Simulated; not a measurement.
## Single-point calculation, with input and output: SrTiO3

- system: SrTiO3 (P4mm, 5 atoms in the cell)
- method: DFT HSE06, scalar-relativistic, plane waves, PAW, no spin polarisation (unnamed code)

The structure was built on a prototype by a generator; it need not be a known phase.

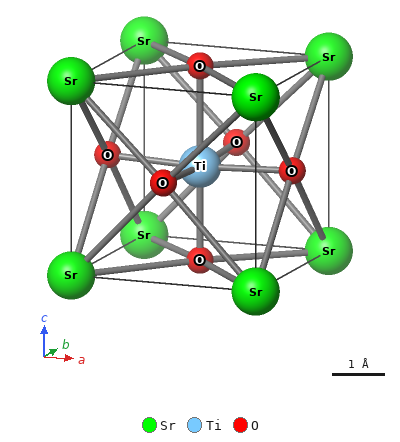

**Figure 1.** The input geometry (ball-and-stick view of the cell of the calculation, seen slightly off an axis).

**Input**
```yaml
crystal:
  lattice:
    - [3.8883714728, 0.0, 0.0]
    - [0.0, 3.8883714728, 0.0]
    - [0.0, 0.0, 3.9032756549]
  atoms:
    - { symbol: Sr, position: [0.0, 0.0, -0.000957419] }
    - { symbol: Ti, position: [0.5, 0.5, 0.4969394207] }
    - { symbol: O, position: [0.5, 0.5, 0.0147179534] }
    - { symbol: O, position: [0.5, 0.0, 0.5161500224] }
    - { symbol: O, position: [0.0, 0.5, 0.5161500224] }
basis:
  ecutwfc: 420
kpoints:
  mp_grid: { grid: [4, 4, 4] }
  band_path:
    path:
      - [0.0, 0.0, 0.0]
      - [0.0, 0.5, 0.0]
      - [0.5, 0.5, 0.0]
      - [0.0, 0.0, 0.5]
      - [0.0, 0.5, 0.5]
      - [0.5, 0.5, 0.5]
    npoints: 1
hamiltonian:
  xc: hse06
scf:
  occupations: { method: fixed }
  n_extra_bands: 5
output:
  eigenvalues: true
```

Launched with:
```bash
dft run input.yaml --threads 4 --pin off --max-ram 10240MiB --backend cpu --events-out ev --progress --plain --runs-dir out
```

**Log**
```
scf.n_extra_bands = 5 over 20 filled bands (N_el = 40.0): the run solves 25 bands
Engine: dft, aarch64-unknown-linux-gnu
Pseudopotentials: kind: paw
Pseudopotential: Sr, paw, valence charge 10, recommended cutoff 420 eV (normal), Sr.paw
Pseudopotential: Ti, paw, valence charge 12, recommended cutoff 420 eV (normal), Ti.paw
Pseudopotential: O, paw, valence charge 6, recommended cutoff 420 eV (normal), O.paw
Functional definition: HSE06
  parameter a = 0.25
  parameter omega = 0.11/bohr
  exchange = pbe_x - a*pbe_x_sr(omega) + a*exact_x_sr(omega)
  correlation = pbe_c
davidson cushion auto → on  (no smearing: the cushion is to keep the highest requested band from converging to the state above it; pin scf.eigensolver.cushion to override)
Crystal: 5 atoms, lattice volume = 59.015 Å³
Basis set: ecut = 420 eV, 1189 PW (Γ)
Bands: 25, of which v1, the nominal top of the filled ones, is band 20 counted from 1 (19 counted from 0)
Symmetry: 8 space group operations
Space group: P4mm (ITA 99), of the structure as read, at distance tolerance 3.9e-5 Å
k-points: 18 of 64 (time reversal used)
Non-local potential: Sr, projectors of the file, l = 0: 3, l = 1: 2, l = 2: 2
Non-local potential: Ti, projectors of the file, l = 0: 3, l = 1: 2, l = 2: 3, l = 3: 1
Non-local potential: O, projectors of the file, l = 0: 2, l = 1: 2, l = 2: 1
PAW form: soft (Blöchl's): semilocal exchange-correlation on the pseudo side does not see the compensation charge
PAW frozen core: Sr, regenerated for the run's functional, and the local potential with it (the file was generated under x = pbe(κ = 0.804, μ = 0.2195149727645171), c = pbe(β = 0.06672455060314922))
PAW frozen core: Ti, regenerated for the run's functional, and the local potential with it (the file was generated under x = pbe(κ = 0.804, μ = 0.2195149727645171), c = pbe(β = 0.06672455060314922))
PAW frozen core: O, regenerated for the run's functional, and the local potential with it (the file was generated under x = pbe(κ = 0.804, μ = 0.2195149727645171), c = pbe(β = 0.06672455060314922))
PAW one-centre angular grid: Sr, 110 points (default); XC on 64 Gauss nodes
PAW one-centre angular grid: Ti, 590 points (default); XC on 64 Gauss nodes
PAW one-centre angular grid: O, 110 points (default); XC on 96 Gauss nodes
Initial density: superposition of atomic densities (neutral atoms: chi_scale 0, normalization atom), corrected by the library's trained network
Initial wavefunctions: pseudopotential atomic-orbital guess
Functional: x = pbe(κ = 0.804, μ = 0.2195149727645171), c = pbe(β = 0.06672455060314922), warm-up for x = pbe(κ = 0.804, μ = 0.2195149727645171) + 0.25 (exact − pbe) at short range (hse, ω = 0.20786987370883472 Å⁻¹), c = pbe(β = 0.06672455060314922); HSE06 as pw.x's `hse` composes it (authors' and Libxc's form: `xc: wpbeh`)
SCF iter   1: F=—  HF=-7754.441414 eV  |F-HF|=—  |Δ(HF+E_count)|=         —  Δρ=1.67e-3  dr2=6.49e-4  ethr=1.77e-3  ⟨swp⟩=7.8  Hψ=2058  notcnv=0
preconditioner: auto → none  [insulator: Δε(μ)=1.905 eV  Ē_g=12.341 eV  n_scr=18 (ndim 8)  ℏωp=26.5 eV  f_vac=0.000]
SCF iter   2: F=-7754.442734 eV  HF=-7754.442617 eV  |F-HF|=1.18e-4  |Δ(HF+E_count)|=   1.20e-3  Δρ=7.07e-4  dr2=8.13e-5  ethr=1.62e-6  ⟨swp⟩=5.8  Hψ=1799  notcnv=0  defer=5
SCF 1 stopped early in 2 iterations: F = -7754.442734 eV  dr2 = 8.13e-5
  greatest PAW one-centre occupation: 0.999 electrons in one spin orbital (limit 2), on the Ti atom at site 1 (counted from 0), in its partial waves of l = 0
Initial density: handed on by an earlier stage of this run
Initial wavefunctions: those handed on with the density
Functional: x = pbe(κ = 0.804, μ = 0.2195149727645171) + 0.25 (exact − pbe) at short range (hse, ω = 0.20786987370883472 Å⁻¹), c = pbe(β = 0.06672455060314922); HSE06 as pw.x's `hse` composes it (authors' and Libxc's form: `xc: wpbeh`)
Exchange kernel: α = 0.2500, screened, ω = 0.2079 Å⁻¹, Wigner–Seitz truncation, v(0) = 1032.1537 eV·Å³, q-mesh 4×4×4, nearest image of the exchange supercell L = 15.55 Å, pair-density grid 20×20×24, without the augmentation charges, whose exchange is taken in its separable form by FFT convolution over the k-point mesh (sized by the pseudopotential files, 25×25×30 at the most), smooth part of the exact exchange by density-matrix convolution
Frozen-core exchange: fock
SCF iter   1: F=—  HF=-7756.343624 eV  |F-HF|=—  |Δ(HF+E_count)|=         —  Δρ=2.77e-2  dr2=6.67e-1  ethr=2.03e-6  ⟨swp⟩=8.5  Hψ=2516  notcnv=0
preconditioner: auto → none  [insulator: Δε(μ)=4.187 eV  Ē_g=15.290 eV  n_scr=18 (ndim 8)  ℏωp=26.5 eV  f_vac=0.000]
SCF iter   2: F=—  HF=-7756.269383 eV  |F-HF|=—  |Δ(HF+E_count)|=   7.42e-2  Δρ=2.83e-2  dr2=4.99e-1  ethr=2.03e-6  ⟨swp⟩=7.4  Hψ=2262  notcnv=0  defer=4
SCF iter   3: F=—  HF=-7756.167053 eV  |F-HF|=—  |Δ(HF+E_count)|=   1.02e-1  Δρ=4.00e-3  dr2=1.17e-2  ethr=2.03e-6  ⟨swp⟩=6.7  Hψ=2035  notcnv=0
SCF iter   4: F=—  HF=-7756.191377 eV  |F-HF|=—  |Δ(HF+E_count)|=   2.43e-2  Δρ=2.50e-3  dr2=4.72e-3  ethr=2.03e-6  ⟨swp⟩=4.0  Hψ=1608  notcnv=0
SCF iter   5: F=—  HF=-7756.190235 eV  |F-HF|=—  |Δ(HF+E_count)|=   1.14e-3  Δρ=7.63e-4  dr2=1.38e-4  ethr=2.03e-6  ⟨swp⟩=4.2  Hψ=1379  notcnv=0
SCF iter   6: F=—  HF=-7756.190543 eV  |F-HF|=—  |Δ(HF+E_count)|=   3.08e-4  Δρ=3.15e-4  dr2=3.58e-5  ethr=2.86e-7  ⟨swp⟩=3.2  Hψ=1309  notcnv=0
SCF iter   7: F=-7756.190528 eV  HF=-7756.190534 eV  |F-HF|=6.10e-6  |Δ(HF+E_count)|=   8.26e-6  Δρ=1.14e-4  dr2=7.46e-6  ethr=8.74e-8  ⟨swp⟩=3.8  Hψ=1276  notcnv=0
SCF 2 stopped early in 7 iterations: F = -7756.190528 eV  dr2 = 7.46e-6
  greatest PAW one-centre occupation: 1.000 electrons in one spin orbital (limit 2), on the Ti atom at site 1 (counted from 0), in its partial waves of l = 0
hybrid outer 1: dexx = +2.856e-2 eV, tail = 1.00e-4 eV
Exchange kernel: α = 0.2500, screened, ω = 0.2079 Å⁻¹, Wigner–Seitz truncation, v(0) = 1032.1537 eV·Å³, q-mesh 4×4×4, nearest image of the exchange supercell L = 15.55 Å, pair-density grid 20×20×24, without the augmentation charges, whose exchange is taken in its separable form by FFT convolution over the k-point mesh (sized by the pseudopotential files, 25×25×30 at the most), smooth part of the exact exchange by density-matrix convolution
Frozen-core exchange: fock
SCF iter   1: F=—  HF=-7756.189665 eV  |F-HF|=—  |Δ(HF+E_count)|=         —  Δρ=1.23e-4  dr2=4.29e-6  ethr=1.26e-6  ⟨swp⟩=3.0  Hψ=1085  notcnv=0
preconditioner: auto → none  [insulator: Δε(μ)=3.376 eV  Ē_g=14.561 eV  n_scr=18 (ndim 8)  ℏωp=26.5 eV  f_vac=0.001]
SCF iter   2: F=—  HF=-7756.189664 eV  |F-HF|=—  |Δ(HF+E_count)|=   5.65e-7  Δρ=5.29e-5  dr2=9.48e-7  ethr=8.22e-9  ⟨swp⟩=4.2  Hψ=1415  notcnv=0
SCF iter   3: F=—  HF=-7756.189667 eV  |F-HF|=—  |Δ(HF+E_count)|=   2.76e-6  Δρ=2.94e-5  dr2=3.45e-7  ethr=1.41e-9  ⟨swp⟩=4.2  Hψ=1280  notcnv=0  defer=3
iter 4 solved again at ethr=1.66e-11 eV; its pass at ethr=8.11e-10 eV (dr2=6.63e-9 eV) is discarded
SCF iter   4: F=-7756.189667 eV  HF=-7756.189667 eV  |F-HF|=5.69e-9  |Δ(HF+E_count)|=   9.41e-8  Δρ=4.12e-6  dr2=1.06e-8  ethr=1.66e-11  ⟨swp⟩=3.4  Hψ=2271  notcnv=0
SCF 3 converged in 4 iterations: F = -7756.189667 eV  dr2 = 1.06e-8
```

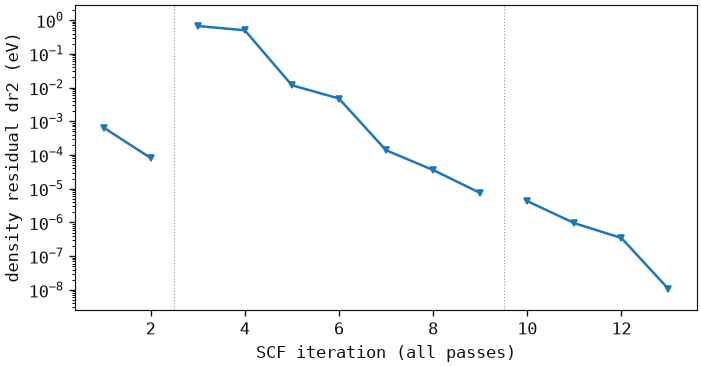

**Figure 2.** Convergence of the self-consistent field: density residual dr2 against the SCF iteration. The run starts with a semilocal functional; after that each stretch between dotted lines is one SCF of the hybrid functional between two exact rebuilds of the exchange operator by the outer loop. Early passes are stopped at a loose threshold. The passes take 2, 7 and 4 iterations.

```
hybrid outer 2: dexx = +2.610e-6 eV, tail = 7.44e-8 eV, Δε = 4.19e-3 eV (about 1.23e-4 eV left of the loop's levels)
NSCF: frozen V_eff on 6 k-points
hybrid SCF converged: 2 outer / 11 inner (+2 warm-up), last move |dexx| = 2.61e-6 eV, tail = 7.44e-8 eV
Stability not checked: this state was not tested for a lower state beside it, because the functional holds exact exchange (a hybrid, or Hartree-Fock), whose exchange loop this test does not read (fock_operator; see scf.lower_state_search)
Free energy (F): -7756.189666 eV
Frozen-core exchange: fock
Harris-Foulkes:  -7756.189666 eV  (|F-HF|=5.69e-9)
Internal energy: -7756.189666 eV  (E = F + TS)
E sigma→0 (E₀):  -7756.189666 eV
Fermi energy:    9.109427 eV
--- Per-component energies (eV) ---
  E_band       = -286.072632
  E_kinetic    = 1051.725630
  E_local      = -2362.200606  (includes V_loc(G=0)·N_el)
  E_nonlocal   = 341.007171
  E_hartree    = 825.051193
  E_xc         = -398.611282
  E_vxc        = -456.639420  (∫ρ·V_xc dr)
  E_exx        = -121.897197  (= α·E_x^exact, valence–valence)
  E_paw        = -4191.494737  (= ΣΔE_a)
  E_vpaw       = -266.280875  (= ΣTr[D̂ρ^β])
  E_aug_tail   = 0.007507  (compensation charges beyond the density's cutoff)
  E_ewald      = -2899.153412
  E_core_change = -0.623933  (= ΣΔE_core)
  E_smearing   = -0.000000  (= −TS)
  E_closure    = -0.000000  (closes the sum)
  Σ components = -7756.189666   (vs F -7756.189666, Δ=0.00e0)
--- Band table (eV; the first three rows and the last of 18) ---
  k-point 0: bands = ["-51.5601", "-26.1955", "-26.1814", "-26.1814", "-25.4318", "-10.0431", "-8.9924", "-8.9787", "-6.1877", "-6.1877", "-6.1841", "5.9397", "5.9540", "5.9540", "7.7674", "7.7674", "7.7933", "8.6569", "8.6679", "8.6679", "12.4844", "12.5866", "12.5866", "14.9972", "15.0180"]
  k-point 1: bands = ["-51.5595", "-26.2421", "-26.1790", "-26.1790", "-25.4083", "-10.0532", "-8.9581", "-8.8886", "-6.1581", "-6.1581", "-5.9033", "5.1548", "5.9277", "5.9277", "7.1345", "7.1345", "7.2995", "7.3627", "8.4596", "8.4596", "12.5760", "13.6679", "13.6679", "15.0070", "16.4242"]
  k-point 2: bands = ["-51.5589", "-26.2871", "-26.1765", "-26.1765", "-25.3861", "-10.1581", "-8.9373", "-8.6261", "-6.1281", "-6.1281", "-5.6571", "4.2837", "5.9417", "5.9417", "6.4361", "6.5641", "6.5641", "6.9864", "8.3212", "8.3212", "12.6726", "14.6387", "14.6387", "15.0134", "17.4441"]
  k-point 17: bands = ["-51.5562", "-26.2593", "-26.2488", "-26.2488", "-25.3606", "-8.5927", "-8.5711", "-8.5711", "-6.4851", "-6.4839", "-6.4839", "3.9178", "4.4852", "4.4935", "5.0462", "5.0535", "5.0535", "9.0708", "9.0708", "9.1094", "15.4363", "15.4363", "15.4560", "17.7808", "17.8264"]
```

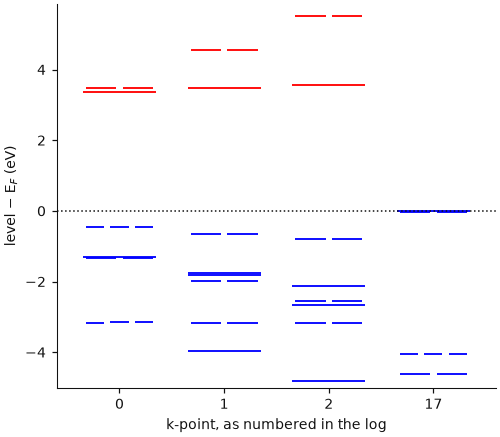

**Figure 3.** Kohn–Sham levels near the Fermi level (dotted) at the few k-points that the log prints; levels within 0.02 eV of each other stand side by side. Among these points the highest filled and lowest empty levels are 3.38 eV apart, which is the gap on the mesh.

**Results in brief**

| quantity | value |
| --- | --- |
| outcome | converged |
| space group (tolerance 0.01 Å) | P4mm (99) |
| electrons treated | 40 |
| free energy | −7756.1897 eV |
| Fermi energy | 9.109 eV |
| gap on the k-point mesh | 3.37 eV |
| gap on the band path | 3.37 eV |
| hardware | 4 threads of Arm Neoverse V1, 24 GiB of memory available, shared host |
| wall time | 23 s (CPU time 82 s) |
| peak memory | 1.2 GiB |
